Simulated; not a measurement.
Molecular dynamics, with input and output: C2H8AlFS (part 2 of 4)

The same run, continued: C2H8AlFS; RKS PBE-D4/def2-SVP.

Geometry of the input (Å):
```
Al -0.6165  -0.1492  0.0073
C  1.1065  -0.1286  1.1560
C  -0.3657  -0.8821  -1.7692
F  -1.8959  -0.5741  0.9812
H  0.4053  1.2158  0.7295
S  -0.5661  2.2560  0.0460
H  2.0293  -0.0875  0.5737
H  0.9308  -1.1833  1.4228
H  1.2689  0.3706  2.1149
H  0.4493  -0.3825  -2.3006
H  -0.1281  -1.9494  -1.7312
H  -1.2714  -0.7696  -2.3714
H  -1.3464  2.2640  1.1410
```

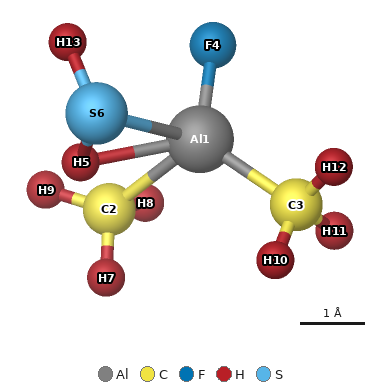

Figure 1. The geometry at step 17 of the log (ball-and-stick view, seen at a tilt; atoms are numbered from 1 in the order of the input).

Trajectory as extended XYZ, continued
```
13
Properties=species:S:1:pos:R:3:forces:R:3 step=3 time_fs=1.5 energy=-22332.68700 temperature=93.2
Al   -0.6155   -0.1509    0.0096    0.6135   0.0760  -0.4425
C     1.1104   -0.1272    1.1551   -0.5892  -0.3851  -0.1177
C    -0.3678   -0.8832   -1.7695   -0.2632   0.0522   0.1954
F    -1.8978   -0.5748    0.9795   -0.7275  -0.2365   0.5367
H     0.4023    1.2418    0.7375    0.1664  -0.0922   0.1058
S    -0.5670    2.2567    0.0446    0.2146   0.3692  -0.6345
H     2.0324   -0.0787    0.5738    0.4920  -0.0635  -0.2799
H     0.9231   -1.1881    1.4506    0.0784  -0.1092  -0.1573
H     1.2731    0.3398    2.1243    0.1197   0.4798   0.6004
H     0.4383   -0.3827   -2.3081    0.5601   0.2902  -0.2518
H    -0.1164   -1.9563   -1.7297   -0.0680  -0.2405  -0.0519
H    -1.2722   -0.7314   -2.3851   -0.2078  -0.1575  -0.0361
H    -1.3290    2.2653    1.1447   -0.3890   0.0172   0.5335
13
Properties=species:S:1:pos:R:3:forces:R:3 step=4 time_fs=2.0 energy=-22332.68520 temperature=91.8
Al   -0.6151   -0.1514    0.0103    0.6407   0.0749  -0.4217
C     1.1114   -0.1268    1.1547   -0.5675  -0.5091  -0.0192
C    -0.3685   -0.8835   -1.7694   -0.2804   0.0346   0.0647
F    -1.8986   -0.5751    0.9791   -0.7236  -0.2328   0.5317
H     0.4021    1.2500    0.7407    0.1611  -0.0962   0.0856
S    -0.5672    2.2570    0.0440    0.1993   0.3702  -0.5916
H     2.0359   -0.0760    0.5724    0.4135  -0.0925  -0.2212
H     0.9208   -1.1906    1.4594    0.1257   0.0230  -0.2482
H     1.2751    0.3317    2.1303    0.1121   0.4926   0.5220
H     0.4372   -0.3813   -2.3119    0.5226   0.2511  -0.1915
H    -0.1126   -1.9601   -1.7294   -0.1366  -0.1005  -0.0811
H    -1.2738   -0.7192   -2.3901   -0.0895  -0.2373   0.0673
H    -1.3251    2.2658    1.1485   -0.3774   0.0219   0.5031
13
Properties=species:S:1:pos:R:3:forces:R:3 step=6 time_fs=3.0 energy=-22332.67707 temperature=86.0
Al   -0.6141   -0.1524    0.0116    0.6736   0.0758  -0.3728
C     1.1133   -0.1265    1.1540   -0.3941  -0.6318   0.2496
C    -0.3702   -0.8842   -1.7694   -0.2066   0.0558  -0.2471
F    -1.9004   -0.5758    0.9785   -0.7018  -0.2221   0.5124
H     0.4028    1.2658    0.7478    0.1440  -0.1023   0.0401
S    -0.5677    2.2577    0.0427    0.1081   0.3655  -0.4002
H     2.0455   -0.0713    0.5682    0.1688  -0.1479  -0.0482
H     0.9172   -1.1952    1.4751    0.2080   0.2407  -0.4036
H     1.2798    0.3189    2.1457    0.0727   0.4388   0.2169
H     0.4387   -0.3770   -2.3207    0.3430   0.1102  -0.0103
H    -0.1061   -1.9681   -1.7294   -0.2621   0.1737  -0.1343
H    -1.2774   -0.6967   -2.3994    0.1331  -0.3858   0.2575
H    -1.3197    2.2670    1.1594   -0.2868   0.0293   0.3402
13
Properties=species:S:1:pos:R:3:forces:R:3 step=7 time_fs=3.5 energy=-22332.66863 temperature=80.1
Al   -0.6135   -0.1530    0.0122    0.6799   0.0773  -0.3454
C     1.1140   -0.1265    1.1537   -0.2667  -0.6347   0.3990
C    -0.3711   -0.8845   -1.7694   -0.1257   0.0950  -0.4021
F    -1.9015   -0.5761    0.9783   -0.6840  -0.2151   0.4981
H     0.4037    1.2733    0.7514    0.1322  -0.1043   0.0149
S    -0.5679    2.2580    0.0420    0.0420   0.3600  -0.2649
H     2.0511   -0.0695    0.5658    0.0260  -0.1722   0.0501
H     0.9160   -1.1968    1.4816    0.2394   0.3129  -0.4623
H     1.2825    0.3141    2.1544    0.0451   0.3877   0.0209
H     0.4407   -0.3743   -2.3252    0.2229   0.0227   0.0955
H    -0.1038   -1.9717   -1.7298   -0.3135   0.2874  -0.1563
H    -1.2788   -0.6867   -2.4033    0.2197  -0.4486   0.3317
H    -1.3182    2.2677    1.1662   -0.2174   0.0320   0.2209
13
Properties=species:S:1:pos:R:3:forces:R:3 step=8 time_fs=4.0 energy=-22332.65730 temperature=72.2
Al   -0.6128   -0.1535    0.0127    0.6799   0.0790  -0.3167
C     1.1148   -0.1266    1.1534   -0.1301  -0.6054   0.5431
C    -0.3721   -0.8848   -1.7695   -0.0261   0.1498  -0.5402
F    -1.9027   -0.5766    0.9781   -0.6618  -0.2072   0.4810
H     0.4050    1.2806    0.7552    0.1183  -0.1056  -0.0116
S    -0.5681    2.2584    0.0413   -0.0298   0.3526  -0.1151
H     2.0567   -0.0681    0.5635   -0.1144  -0.1930   0.1453
H     0.9155   -1.1976    1.4869    0.2627   0.3552  -0.5057
H     1.2852    0.3102    2.1631    0.0155   0.3310  -0.1804
H     0.4434   -0.3716   -2.3295    0.0986  -0.0657   0.2005
H    -0.1022   -1.9746   -1.7307   -0.3545   0.3756  -0.1743
H    -1.2797   -0.6778   -2.4063    0.2817  -0.5005   0.3862
H    -1.3171    2.2685    1.1736   -0.1399   0.0341   0.0880
13
Properties=species:S:1:pos:R:3:forces:R:3 step=10 time_fs=5.0 energy=-22332.63196 temperature=54.6
Al   -0.6113   -0.1545    0.0138    0.6630   0.0810  -0.2563
C     1.1162   -0.1272    1.1534    0.1235  -0.4730   0.7759
C    -0.3740   -0.8853   -1.7701    0.1965   0.2911  -0.7288
F    -1.9053   -0.5775    0.9780   -0.6051  -0.1880   0.4388
H     0.4082    1.2944    0.7625    0.0845  -0.1060  -0.0677
S    -0.5686    2.2593    0.0398   -0.1676   0.3333   0.1913
H     2.0669   -0.0666    0.5602   -0.3487  -0.2207   0.3000
H     0.9163   -1.1967    1.4939    0.2824   0.3448  -0.5432
H     1.2908    0.3048    2.1789   -0.0408   0.2264  -0.5375
H     0.4490   -0.3668   -2.3365   -0.1218  -0.2184   0.3791
H    -0.1016   -1.9775   -1.7336   -0.4006   0.4574  -0.1962
H    -1.2794   -0.6637   -2.4096    0.3193  -0.5647   0.4270
H    -1.3158    2.2703    1.1886    0.0153   0.0367  -0.1824
13
Properties=species:S:1:pos:R:3:forces:R:3 step=11 time_fs=5.5 energy=-22332.62222 temperature=47.8
Al   -0.6104   -0.1549    0.0143    0.6471   0.0802  -0.2250
C     1.1169   -0.1276    1.1535    0.2223  -0.3801   0.8510
C    -0.3749   -0.8855   -1.7706    0.3060   0.3700  -0.7669
F    -1.9067   -0.5779    0.9780   -0.5711  -0.1768   0.4139
H     0.4102    1.3009    0.7659    0.0652  -0.1053  -0.0968
S    -0.5688    2.2598    0.0391   -0.2241   0.3220   0.3318
H     2.0709   -0.0667    0.5596   -0.4279  -0.2265   0.3497
H     0.9177   -1.1949    1.4955    0.2785   0.2925  -0.5373
H     1.2934    0.3029    2.1850   -0.0640   0.1871  -0.6703
H     0.4515   -0.3651   -2.3387   -0.2029  -0.2729   0.4420
H    -0.1027   -1.9773   -1.7358   -0.4047   0.4472  -0.1996
H    -1.2781   -0.6586   -2.4097    0.2924  -0.5747   0.4115
H    -1.3152    2.2713    1.1955    0.0832   0.0374  -0.3040
13
Properties=species:S:1:pos:R:3:forces:R:3 step=12 time_fs=6.0 energy=-22332.61696 temperature=44.2
Al   -0.6095   -0.1554    0.0147    0.6269   0.0774  -0.1932
C     1.1177   -0.1281    1.1539    0.2939  -0.2758   0.8935
C    -0.3757   -0.8856   -1.7712    0.4073   0.4495  -0.7634
F    -1.9081   -0.5784    0.9781   -0.5338  -0.1646   0.3869
H     0.4123    1.3072    0.7691    0.0446  -0.1039  -0.1260
S    -0.5691    2.2603    0.0384   -0.2679   0.3101   0.4551
H     2.0738   -0.0673    0.5598   -0.4755  -0.2265   0.3769
H     0.9198   -1.1925    1.4958    0.2658   0.2114  -0.5158
H     1.2959    0.3015    2.1896   -0.0823   0.1596  -0.7629
H     0.4536   -0.3640   -2.3399   -0.2581  -0.3087   0.4825
H    -0.1048   -1.9761   -1.7384   -0.3965   0.4030  -0.1980
H    -1.2761   -0.6549   -2.4088    0.2358  -0.5693   0.3729
H    -1.3144    2.2724    1.2018    0.1397   0.0377  -0.4084
13
Properties=species:S:1:pos:R:3:forces:R:3 step=14 time_fs=7.0 energy=-22332.62262 temperature=48.1
Al   -0.6076   -0.1564    0.0156    0.5754   0.0639  -0.1279
C     1.1194   -0.1293    1.1551    0.3409  -0.0540   0.8776
C    -0.3771   -0.8855   -1.7730    0.5689   0.5965  -0.6338
F    -1.9113   -0.5795    0.9784   -0.4504  -0.1368   0.3270
H     0.4167    1.3190    0.7745    0.0011  -0.0992  -0.1838
S    -0.5696    2.2614    0.0371   -0.3096   0.2852   0.6333
H     2.0762   -0.0701    0.5629   -0.4681  -0.2089   0.3592
H     0.9258   -1.1863    1.4928    0.2173  -0.0200  -0.4327
H     1.3003    0.2998    2.1931   -0.1020   0.1440  -0.8143
H     0.4557   -0.3642   -2.3387   -0.2819  -0.3188   0.4905
H    -0.1118   -1.9709   -1.7451   -0.3463   0.2245  -0.1804
H    -1.2706   -0.6516   -2.4045    0.0449  -0.5145   0.2346
H    -1.3117    2.2749    1.2112    0.2096   0.0380  -0.5493
13
Properties=species:S:1:pos:R:3:forces:R:3 step=15 time_fs=7.5 energy=-22332.63235 temperature=54.9
Al   -0.6065   -0.1568    0.0160    0.5449   0.0523  -0.0943
C     1.1204   -0.1300    1.1560    0.3126   0.0501   0.8215
C    -0.3776   -0.8852   -1.7741    0.6210   0.6558  -0.5142
F    -1.9129   -0.5801    0.9786   -0.4051  -0.1213   0.2945
H     0.4190    1.3245    0.7766   -0.0210  -0.0956  -0.2116
S    -0.5700    2.2619    0.0366   -0.3058   0.2728   0.6826
H     2.0757   -0.0723    0.5657   -0.4131  -0.1917   0.3147
H     0.9296   -1.1832    1.4896    0.1844  -0.1568  -0.3759
H     1.3022    0.2994    2.1919   -0.1029   0.1561  -0.7712
H     0.4558   -0.3655   -2.3363   -0.2495  -0.2929   0.4574
H    -0.1166   -1.9674   -1.7491   -0.3075   0.1007  -0.1652
H    -1.2676   -0.6518   -2.4015   -0.0788  -0.4676   0.1426
H    -1.3096    2.2763    1.2140    0.2207   0.0381  -0.5809
13
Properties=species:S:1:pos:R:3:forces:R:3 step=17 time_fs=8.5 energy=-22332.65735 temperature=72.3
Al   -0.6042   -0.1577    0.0168    0.4758   0.0178  -0.0247
C     1.1225   -0.1312    1.1583    0.1551   0.2014   0.6271
C    -0.3783   -0.8844   -1.7765    0.6447   0.7223  -0.2000
F    -1.9164   -0.5813    0.9791   -0.3088  -0.0874   0.2256
H     0.4233    1.3349    0.7793   -0.0638  -0.0851  -0.2628
S    -0.5707    2.2631    0.0356   -0.2492   0.2493   0.6952
H     2.0720   -0.0780    0.5736   -0.2140  -0.1432   0.1637
H     0.9385   -1.1783    1.4808    0.1119  -0.4240  -0.2484
H     1.3051    0.2999    2.1842   -0.0871   0.2165  -0.5556
H     0.4542   -0.3699   -2.3284   -0.1033  -0.1851   0.3227
H    -0.1282   -1.9599   -1.7582   -0.2146  -0.1736  -0.1246
H    -1.2624   -0.6555   -2.3945   -0.3400  -0.3477  -0.0569
H    -1.3039    2.2794    1.2154    0.1934   0.0386  -0.5611
13
Properties=species:S:1:pos:R:3:forces:R:3 step=18 time_fs=9.0 energy=-22332.66899 temperature=80.5
Al   -0.6030   -0.1582    0.0173    0.4378  -0.0052   0.0115
C     1.1236   -0.1317    1.1596    0.0334   0.2299   0.4975
C    -0.3785   -0.8838   -1.7778    0.6070   0.7197  -0.0262
F    -1.9182   -0.5819    0.9795   -0.2586  -0.0691   0.1896
H     0.4253    1.3398    0.7796   -0.0836  -0.0779  -0.2854
S    -0.5711    2.2638    0.0352   -0.1978   0.2385   0.6582
H     2.0692   -0.0814    0.5782   -0.0813  -0.1135   0.0652
H     0.9434   -1.1773    1.4754    0.0772  -0.5307  -0.1852
H     1.3063    0.3009    2.1782   -0.0716   0.2615  -0.3924
H     0.4530   -0.3729   -2.3233    0.0027  -0.1089   0.2270
H    -0.1349   -1.9567   -1.7633   -0.1662  -0.3019  -0.1006
H    -1.2608   -0.6586   -2.3911   -0.4547  -0.2816  -0.1487
H    -1.3003    2.2810    1.2141    0.1559   0.0390  -0.5103
13
Properties=species:S:1:pos:R:3:forces:R:3 step=19 time_fs=9.5 energy=-22332.67847 temperature=87.2
Al   -0.6018   -0.1586    0.0177    0.3978  -0.0319   0.0488
C     1.1247   -0.1322    1.1610   -0.1071   0.2165   0.3534
C    -0.3785   -0.8830   -1.7791    0.5322   0.6876   0.1419
F    -1.9201   -0.5825    0.9798   -0.2075  -0.0500   0.1528
H     0.4271    1.3445    0.7793   -0.1018  -0.0691  -0.3053
S    -0.5715    2.2644    0.0348   -0.1330   0.2286   0.5938
H     2.0662   -0.0850    0.5829    0.0617  -0.0816  -0.0407
H     0.9485   -1.1775    1.4696    0.0470  -0.6041  -0.1269
H     1.3073    0.3025    2.1713   -0.0526   0.3124  -0.2030
H     0.4518   -0.3762   -2.3175    0.1221  -0.0236   0.1186
H    -0.1419   -1.9541   -1.7686   -0.1203  -0.4082  -0.0752
H    -1.2604   -0.6624   -2.3881   -0.5426  -0.2163  -0.2242
H    -1.2963    2.2828    1.2116    0.1040   0.0397  -0.4340
13
Properties=species:S:1:pos:R:3:forces:R:3 step=21 time_fs=10.5 energy=-22332.69062 temperature=95.8
Al   -0.5992   -0.1595    0.0185    0.3130  -0.0954   0.1266
C     1.1269   -0.1331    1.1640   -0.3958   0.0565   0.0498
C    -0.3783   -0.8810   -1.7816    0.2787   0.5315   0.4090
F    -1.9238   -0.5837    0.9805   -0.1040  -0.0101   0.0779
H     0.4298    1.3535    0.7765   -0.1316  -0.0464  -0.3348
S    -0.5723    2.2658    0.0343    0.0280   0.2120   0.3934
H     2.0611   -0.0928    0.5919    0.3312  -0.0161  -0.2430
H     0.9589   -1.1823    1.4572    0.0064  -0.6197  -0.0328
H     1.3089    0.3081    2.1564   -0.0113   0.4128   0.2023
H     0.4505   -0.3826   -2.3055    0.3619   0.1479  -0.1084
H    -0.1568   -1.9522   -1.7796   -0.0445  -0.5141  -0.0223
H    -1.2635   -0.6715   -2.3838   -0.5972  -0.1005  -0.3006
H    -1.2878    2.2866    1.2036   -0.0347   0.0415  -0.2171
13
Properties=species:S:1:pos:R:3:forces:R:3 step=22 time_fs=11.0 energy=-22332.69470 temperature=98.8
Al   -0.5978   -0.1600    0.0189    0.2686  -0.1313   0.1668
C     1.1278   -0.1335    1.1656   -0.5142  -0.0800  -0.0936
C    -0.3780   -0.8798   -1.7827    0.1154   0.4134   0.4859
F    -1.9257   -0.5844    0.9809   -0.0523   0.0104   0.0402
H     0.4307    1.3578    0.7739   -0.1425  -0.0325  -0.3434
S    -0.5727    2.2665    0.0340    0.1176   0.2058   0.2665
H     2.0595   -0.0969    0.5956    0.4319   0.0154  -0.3221
H     0.9642   -1.1870    1.4508   -0.0026  -0.5572   0.0025
H     1.3096    0.3123    2.1495    0.0059   0.4494   0.3852
H     0.4510   -0.3854   -2.2997    0.4582   0.2188  -0.2108
H    -0.1644   -1.9530   -1.7853   -0.0165  -0.5016   0.0045
H    -1.2672   -0.6765   -2.3826   -0.5539  -0.0532  -0.2955
H    -1.2836    2.2886    1.1987   -0.1154   0.0426  -0.0861
13
Properties=species:S:1:pos:R:3:forces:R:3 step=23 time_fs=11.5 energy=-22332.69872 temperature=101.7
Al   -0.5965   -0.1605    0.0194    0.2233  -0.1695   0.2074
C     1.1287   -0.1339    1.1671   -0.5954  -0.2384  -0.2196
C    -0.3778   -0.8786   -1.7837   -0.0546   0.2781   0.5161
F    -1.9276   -0.5850    0.9813   -0.0011   0.0310   0.0027
H     0.4313    1.3620    0.7705   -0.1503  -0.0168  -0.3473
S    -0.5731    2.2672    0.0338    0.2073   0.2014   0.1304
H     2.0590   -0.1008    0.5986    0.4943   0.0450  -0.3760
H     0.9695   -1.1930    1.4444   -0.0046  -0.4532   0.0314
H     1.3104    0.3176    2.1435    0.0171   0.4673   0.5310
H     0.4526   -0.3876   -2.2944    0.5222   0.2696  -0.2947
H    -0.1721   -1.9550   -1.7909    0.0053  -0.4451   0.0311
H    -1.2723   -0.6816   -2.3822   -0.4654  -0.0129  -0.2633
H    -1.2797    2.2908    1.1935   -0.1981   0.0436   0.0507
13
Properties=species:S:1:pos:R:3:forces:R:3 step=25 time_fs=12.5 energy=-22332.70829 temperature=108.4
Al   -0.5937   -0.1615    0.0203    0.1316  -0.2509   0.2883
C     1.1300   -0.1350    1.1700   -0.6075  -0.5553  -0.3895
C    -0.3774   -0.8760   -1.7855   -0.3509  -0.0035   0.4365
F    -1.9314   -0.5862    0.9820    0.0989   0.0720  -0.0710
H     0.4314    1.3703    0.7612   -0.1552   0.0187  -0.3388
S    -0.5738    2.2686    0.0334    0.3647   0.1997  -0.1354
H     2.0616   -0.1084    0.6018    0.4801   0.0973  -0.3917
H     0.9800   -1.2079    1.4319    0.0063  -0.1606   0.0791
H     1.3121    0.3316    2.1355    0.0129   0.4222   0.6559
H     0.4596   -0.3902   -2.2861    0.5177   0.2902  -0.3838
H    -0.1874   -1.9620   -1.8019    0.0366  -0.2262   0.0834
H    -1.2854   -0.6918   -2.3832   -0.1874   0.0520  -0.1402
H    -1.2734    2.2954    1.1840   -0.3480   0.0445   0.3071
13
Properties=species:S:1:pos:R:3:forces:R:3 step=26 time_fs=13.0 energy=-22332.71301 temperature=111.7
Al   -0.5923   -0.1620    0.0208    0.0863  -0.2933   0.3276
C     1.1305   -0.1356    1.1714   -0.5339  -0.6833  -0.4255
C    -0.3773   -0.8747   -1.7862   -0.4509  -0.1300   0.3385
F    -1.9333   -0.5868    0.9824    0.1470   0.0920  -0.1066
H     0.4309    1.3745    0.7553   -0.1517   0.0379  -0.3258
S    -0.5742    2.2694    0.0331    0.4205   0.2035  -0.2466
H     2.0646   -0.1118    0.6019    0.4046   0.1201  -0.3535
H     0.9852   -1.2162    1.4259    0.0158   0.0031   0.1022
H     1.3129    0.3401    2.1338   -0.0042   0.3535   0.6227
H     0.4650   -0.3904   -2.2833    0.4432   0.2572  -0.3848
H    -0.1949   -1.9665   -1.8071    0.0498  -0.0850   0.1087
H    -1.2928   -0.6967   -2.3842   -0.0226   0.0804  -0.0646
H    -1.2714    2.2979    1.1802   -0.4037   0.0438   0.4077
13
Properties=species:S:1:pos:R:3:forces:R:3 step=28 time_fs=14.0 energy=-22332.71662 temperature=114.2
Al   -0.5894   -0.1632    0.0219   -0.0009  -0.3795   0.4011
C     1.1312   -0.1374    1.1738   -0.2649  -0.8311  -0.4100
C    -0.3773   -0.8721   -1.7875   -0.5260  -0.3200   0.0814
F    -1.9370   -0.5880    0.9831    0.2382   0.1303  -0.1746
H     0.4288    1.3833    0.7412   -0.1318   0.0765  -0.2814
S    -0.5748    2.2710    0.0326    0.4600   0.2238  -0.3860
H     2.0733   -0.1178    0.5999    0.1561   0.1600  -0.2097
H     0.9959   -1.2322    1.4148    0.0348   0.3059   0.1545
H     1.3146    0.3595    2.1347   -0.0634   0.1355   0.3924
H     0.4787   -0.3891   -2.2805    0.1769   0.1232  -0.3136
H    -0.2096   -1.9757   -1.8167    0.0789   0.2004   0.1562
H    -1.3074   -0.7060   -2.3866    0.2940   0.1367   0.0771
H    -1.2704    2.3032    1.1756   -0.4520   0.0383   0.5127
13
Properties=species:S:1:pos:R:3:forces:R:3 step=29 time_fs=14.5 energy=-22332.71354 temperature=112.1
Al   -0.5880   -0.1638    0.0225   -0.0414  -0.4229   0.4345
C     1.1315   -0.1385    1.1749   -0.0971  -0.8467  -0.3732
C    -0.3775   -0.8709   -1.7881   -0.5057  -0.3781  -0.0519
F    -1.9388   -0.5886    0.9834    0.2809   0.1484  -0.2066
H     0.4272    1.3879    0.7332   -0.1148   0.0946  -0.2501
S    -0.5750    2.2718    0.0323    0.4375   0.2416  -0.4055
H     2.0784   -0.1203    0.5980    0.0079   0.1773  -0.1197
H     1.0013   -1.2393    1.4097    0.0420   0.4260   0.1849
H     1.3153    0.3698    2.1367   -0.1001   0.0008   0.2246
H     0.4864   -0.3880   -2.2802    0.0088   0.0366  -0.2542
H    -0.2167   -1.9797   -1.8210    0.0968   0.3230   0.1777
H    -1.3138   -0.7101   -2.3876    0.4245   0.1664   0.1315
H    -1.2715    2.3059    1.1751   -0.4392   0.0329   0.5081
```

Timing: the run behind this (13 atoms in its input) took 52 s of wall time on 8 threads of Arm Neoverse V2. Launch command: `dft run in.yaml --threads 8 --pin off --events-out ev --progress --plain --max-ram 19148MiB`. The host was shared, so the time is rough. The program was a development build.
